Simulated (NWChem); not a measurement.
# Energy and gradient calculation of SiH2OF (part 1 of 3)

- system: SiH2OF, multiplicity 2, SMILES O[SiH]F
- method: MP2/def2-TZVP, UHF (NWChem 7.3.0)

The geometry comes from this level: PBE0-D4/def2-TZVP.

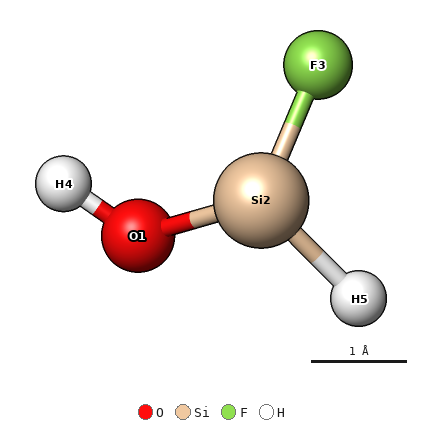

Figure 1. The input geometry (ball-and-stick view, seen at a tilt; atoms are numbered from 1 in the order of the input). Bond lengths as drawn: F–Si 1.60 Å, H–O 0.96 Å, H–Si 1.49 Å and O–Si 1.64 Å.

**Input file**
```
start fh2osi
memory stack 880 mb heap 220 mb global 1100 mb

geometry units au noautosym nocenter noautoz
 O     -1.16255951    -1.67165173    -0.52213133
 Si     0.53649325     0.46430571     0.93182395
 F      0.39117331     3.11143406    -0.53498147
 H     -2.95647652    -1.44582946    -0.63872743
 H      3.19136948    -0.45844756     0.76420524
end

basis spherical bse
 * library def2-TZVP
end

scf
 doublet
 uhf
 thresh 1e-08
 maxiter 80
end

mp2
 freeze core 7
 tight
end

task mp2 gradient
```

Launch command:
```bash
nwchem fh2osi.nw > fh2osi.out
```

**Log**
```
Northwest Computational Chemistry Package (NWChem) 7.3.0
             --------------------------------------------------------

           Job information
           ---------------

    nwchem branch   = 7.3.0
    use scalapack   = T
    input           = fh2osi.nw
    prefix          = fh2osi.
    data base       = ./fh2osi.db
    status          = startup
    nproc           =        1

           Memory information
           ------------------

    heap     =     28835838 doubles =      220.0 Mbytes
    stack    =    115343355 doubles =      880.0 Mbytes
    global   =    144179200 doubles =     1100.0 Mbytes (distinct from heap & stack)
    total    =    288358393 doubles =     2200.0 Mbytes
    verify   = yes
    hardfail = no

           Directory information
           ---------------------

  0 permanent = .
  0 scratch   = .

                                NWChem Input Module
                                -------------------

                             Geometry "geometry" -> ""
                             -------------------------

 Output coordinates in a.u. (scale by  1.000000000 to convert to a.u.)

  No.       Tag          Charge          X              Y              Z
 ---- ---------------- ---------- -------------- -------------- --------------
    1 O                    8.0000    -1.16255951    -1.67165173    -0.52213133
    2 Si                  14.0000     0.53649325     0.46430571     0.93182395
    3 F                    9.0000     0.39117331     3.11143406    -0.53498147
    4 H                    1.0000    -2.95647652    -1.44582946    -0.63872743
    5 H                    1.0000     3.19136948    -0.45844756     0.76420524

      Atomic Mass
      -----------

      O                 15.994910
      Si                27.976930
      F                 18.998400
      H                  1.007825

 Effective nuclear repulsion energy (a.u.)     110.1367670048

            Nuclear Dipole moment (a.u.)
            ----------------------------
        X                 Y               Z
 ---------------- ---------------- ----------------
     1.9658821700    19.2256956200     4.1791292400

            XYZ format geometry
            -------------------
     5
 geometry
 O                    -0.61520004    -0.88460006    -0.27630002
 Si                    0.28390002     0.24570002     0.49310003
 F                     0.20700002     1.64650012    -0.28310002
 H                    -1.56450011    -0.76510006    -0.33800002
 H                     1.68880012    -0.24260002     0.40440003

 ==============================================================================
                                internuclear distances
 ------------------------------------------------------------------------------
       center one      |      center two      | atomic units |       a.u.
 ------------------------------------------------------------------------------
    2 Si               |   1 O                |     3.09242  |     3.09242
    3 F                |   2 Si               |     3.02984  |     3.02984
    4 H                |   1 O                |     1.81183  |     1.81183
    5 H                |   2 Si               |     2.81566  |     2.81566
 ------------------------------------------------------------------------------
                         number of included internuclear distances:          4
 ==============================================================================

 ==============================================================================
                                 internuclear angles
 ------------------------------------------------------------------------------
        center 1       |       center 2       |       center 3       |  degrees
 ------------------------------------------------------------------------------
    2 Si               |   1 O                |   4 H                |   119.22
    1 O                |   2 Si               |   3 F                |   110.46
    1 O                |   2 Si               |   5 H                |   105.29
    3 F                |   2 Si               |   5 H                |   107.62
 ------------------------------------------------------------------------------
                            number of included internuclear angles:          4
 ==============================================================================

 Summary of "ao basis" -> "" (spherical)
 ------------------------------------------------------------------------------
       Tag                 Description            Shells   Functions and Types
 ---------------- ------------------------------  ------  ---------------------
 *                         def2-TZVP                  on all atoms

                      Basis "ao basis" -> "ao basis" (spherical)
                      -----
  [basis functions not shown]

 Summary of "ao basis" -> "ao basis" (spherical)
 ------------------------------------------------------------------------------
       Tag                 Description            Shells   Functions and Types
 ---------------- ------------------------------  ------  ---------------------
 O                         def2-TZVP                11       31   5s3p2d1f
 Si                        def2-TZVP                13       37   5s5p2d1f
 F                         def2-TZVP                11       31   5s3p2d1f
 H                         def2-TZVP                 4        6   3s1p

                                 NWChem SCF Module
                                 -----------------

  ao basis        = "ao basis"
  functions       =   111
  atoms           =     5
  alpha electrons =    17
  beta  electrons =    16
  charge          =   0.00
  wavefunction    = UHF
  input vectors   = atomic
  output vectors  = ./fh2osi.movecs
  use symmetry    = F
  symmetry adapt  = F

 Summary of "ao basis" -> "ao basis" (spherical)
 ------------------------------------------------------------------------------
       Tag                 Description            Shells   Functions and Types
 ---------------- ------------------------------  ------  ---------------------
 O                         def2-TZVP                11       31   5s3p2d1f
 Si                        def2-TZVP                13       37   5s5p2d1f
 F                         def2-TZVP                11       31   5s3p2d1f
 H                         def2-TZVP                 4        6   3s1p

 Forming initial guess at       0.1s

      Superposition of Atomic Density Guess
      -------------------------------------

 Sum of atomic energies:        -464.03741452

      Non-variational initial energy
      ------------------------------

 Total energy =    -464.611777
 1-e energy   =    -862.518330
 2-e energy   =     287.769785
 HOMO         =      -0.141272
 LUMO         =       0.051436

 Starting SCF solution at       0.5s

 ----------------------------------------------
         Quadratically convergent UHF

 Convergence threshold     :          1.000E-08
 Maximum no. of iterations :           80
 Integral*density screening:          1.000E-10
 ----------------------------------------------

              iter       energy          gnorm     gmax       time
             ----- ------------------- --------- --------- --------
                 1     -464.4798877532  8.32D-01  9.43D-02      1.9
                 2     -464.5622639073  7.06D-02  1.66D-02      5.6
                 3     -464.5637220104  2.66D-03  4.11D-04     11.7
                 4     -464.5637248221  4.08D-06  5.45D-07     21.6
                 5     -464.5637248221  9.99D-10  1.81D-10     33.7

       Final UHF  results
       ------------------

         Total SCF energy =   -464.563724822109
      One electron energy =   -864.684971781348
      Two electron energy =    289.984479954448
 Nuclear repulsion energy =    110.136767004791

                       Sz =      0.5000
                 Sz(Sz+1) =      0.7500
                      S^2 =      0.7542

        Time for solution =     33.2s

          Final alpha eigenvalues
          -----------------------

              1
    1  -68.8382
    2  -26.2883
    3  -20.5806
    4   -6.1809
    5   -4.2924
    6   -4.2852
    7   -4.2839
    8   -1.5912
    9   -1.3680
   10   -0.7925
   11   -0.7233
   12   -0.6740
   13   -0.6707
   14   -0.6027
   15   -0.5582
   16   -0.5453
   17   -0.3563
   18    0.1128
   19    0.1327
   20    0.1808
   21    0.2020
   22    0.2569
   23    0.3114
   24    0.3421
   25    0.3565
   26    0.3967
   27    0.4160

          Final beta eigenvalues
          ----------------------

              1
    1  -68.8321
    2  -26.2850
    3  -20.5765
    4   -6.1715
    5   -4.2814
    6   -4.2806
    7   -4.2722
    8   -1.5820
    9   -1.3563
   10   -0.7760
   11   -0.7134
   12   -0.6687
   13   -0.6542
   14   -0.5710
   15   -0.5404
   16   -0.5232
   17    0.0552
   18    0.1258
   19    0.1512
   20    0.2007
   21    0.2227
   22    0.2648
   23    0.3510
   24    0.3595
   25    0.3838
   26    0.4356
   27    0.4513

                    UHF Final Alpha Molecular Orbital Analysis
                    ------------------------------------------

 Vector    7  Occ=1.000000D+00  E=-4.283913D+00
              MO Center=  2.8D-01,  2.5D-01,  4.9D-01, r^2= 1.0D-01
   Bfn.  Coefficient  Atom+Function         Bfn.  Coefficient  Atom+Function
  ----- ------------  ---------------      ----- ------------  ---------------
    37      0.669892  2 Si px                40      0.329313  2 Si px
    39      0.242727  2 Si pz

 Vector    8  Occ=1.000000D+00  E=-1.591217D+00
              MO Center=  2.1D-01,  1.6D+00, -2.4D-01, r^2= 3.8D-01
   Bfn.  Coefficient  Atom+Function         Bfn.  Coefficient  Atom+Function
  ----- ------------  ---------------      ----- ------------  ---------------
    72      0.522631  3 F  s                 71      0.350028  3 F  s
    70     -0.253479  3 F  s                 73      0.187101  3 F  s

 Vector    9  Occ=1.000000D+00  E=-1.367978D+00
              MO Center= -6.9D-01, -7.8D-01, -2.3D-01, r^2= 5.4D-01
   Bfn.  Coefficient  Atom+Function         Bfn.  Coefficient  Atom+Function
  ----- ------------  ---------------      ----- ------------  ---------------
     4      0.482017  1 O  s                  3      0.325778  1 O  s
     2     -0.234435  1 O  s

 Vector   10  Occ=1.000000D+00  E=-7.925460D-01
              MO Center= -1.0D-01,  2.5D-01, -8.4D-02, r^2= 2.4D+00
   Bfn.  Coefficient  Atom+Function         Bfn.  Coefficient  Atom+Function
  ----- ------------  ---------------      ----- ------------  ---------------
    35      0.420484  2 Si s                 34     -0.251672  2 Si s
    75     -0.223263  3 F  py                 6      0.212961  1 O  px
    78     -0.195292  3 F  py                 9      0.193653  1 O  px

 Vector   11  Occ=1.000000D+00  E=-7.233437D-01
              MO Center= -2.1D-01,  4.8D-01, -2.4D-01, r^2= 2.3D+00
   Bfn.  Coefficient  Atom+Function         Bfn.  Coefficient  Atom+Function
  ----- ------------  ---------------      ----- ------------  ---------------
     6      0.250195  1 O  px                75      0.237346  3 F  py
    76     -0.230188  3 F  pz                 9      0.225912  1 O  px
    78      0.210521  3 F  py                79     -0.204020  3 F  pz

 Vector   12  Occ=1.000000D+00  E=-6.740138D-01
              MO Center=  2.1D-01,  1.5D+00, -2.2D-01, r^2= 9.1D-01
   Bfn.  Coefficient  Atom+Function         Bfn.  Coefficient  Atom+Function
  ----- ------------  ---------------      ----- ------------  ---------------
    74      0.404465  3 F  px                77      0.358760  3 F  px
    80      0.202644  3 F  px                76     -0.175210  3 F  pz
    79     -0.154534  3 F  pz

 Vector   13  Occ=1.000000D+00  E=-6.707057D-01
              MO Center=  1.9D-01,  1.4D+00, -2.1D-01, r^2= 9.9D-01
   Bfn.  Coefficient  Atom+Function         Bfn.  Coefficient  Atom+Function
  ----- ------------  ---------------      ----- ------------  ---------------
    76      0.320083  3 F  pz                79      0.283182  3 F  pz
    75      0.254837  3 F  py                78      0.226507  3 F  py
    74      0.197278  3 F  px                77      0.175149  3 F  px
    82      0.163981  3 F  pz

 Vector   14  Occ=1.000000D+00  E=-6.026729D-01
              MO Center= -4.1D-01, -5.8D-01, -1.5D-01, r^2= 1.6D+00
   Bfn.  Coefficient  Atom+Function         Bfn.  Coefficient  Atom+Function
  ----- ------------  ---------------      ----- ------------  ---------------
     8      0.256443  1 O  pz                11      0.234845  1 O  pz
     7      0.217638  1 O  py                35      0.202322  2 Si s
    10      0.195026  1 O  py                 6     -0.169835  1 O  px
```

The NWChem run behind this (5 atoms in its input) took 1.7 min on one thread of Intel Xeon Platinum 8488C (Sapphire Rapids). The host was shared, so the time is rough.
